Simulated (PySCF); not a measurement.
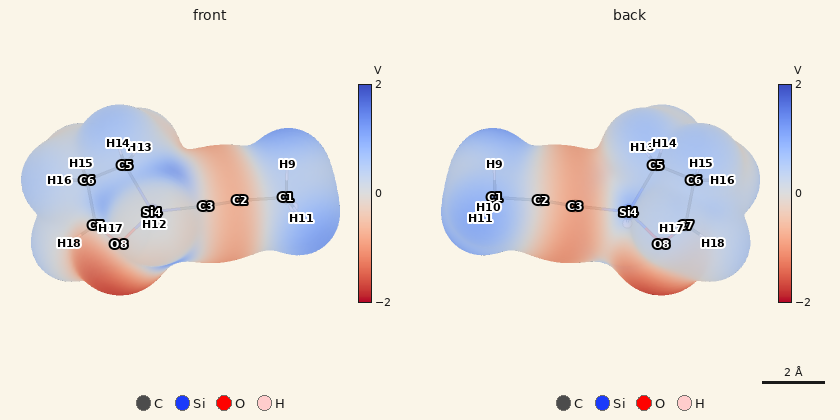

C6H10OSi. The molecular electrostatic potential painted on the density surface at 0.002 e/bohr³, seen from the front and from behind; the colour scale runs from red (negative) to blue (positive).

Geometry: GFN2-xTB, MD frame at 250 fs, 400 K.

These are results of PBE0/pcSseg-1, SCF density, gas phase, non-relativistic in PySCF, not measurements.

```xyz
18

C     3.9747    0.2267    0.6146
C     2.5188   -0.0561    0.3590
C     1.4118   -0.5603    0.4467
Si   -0.3329   -1.2143    0.5396
C    -1.4421    0.2840    0.6475
C    -2.4845    0.0767   -0.4153
C    -1.8935   -0.9285   -1.4348
O    -1.1154   -1.8408   -0.8024
H     3.7895    1.0745    1.2779
H     4.3782    0.5214   -0.3738
H     4.5065   -0.6267    0.9514
H    -0.3666   -2.2489    1.5561
H    -0.9978    1.2412    0.3236
H    -1.8882    0.4700    1.6065
H    -2.6860    1.0368   -1.0303
H    -3.4446   -0.3341   -0.0636
H    -1.3046   -0.4906   -2.1741
H    -2.6386   -1.4797   -1.9713
```

Where is the surface potential most negative and most positive?

The most negative region (about −1.6 V, or −37 kcal/mol for a unit charge) lies over O8, the most positive (about +1.1 V, or +25 kcal/mol for a unit charge) over Si4, H9 and H11. O8 is a likely acceptor of a hydrogen bond.

Run time: the PBE0/pcSseg-1 NMR shielding run behind this (18 atoms in its input) took 98 s on one thread of Intel Xeon at 2.5 GHz, with a peak memory of 0.85 GiB. The host was shared, so the time is rough.
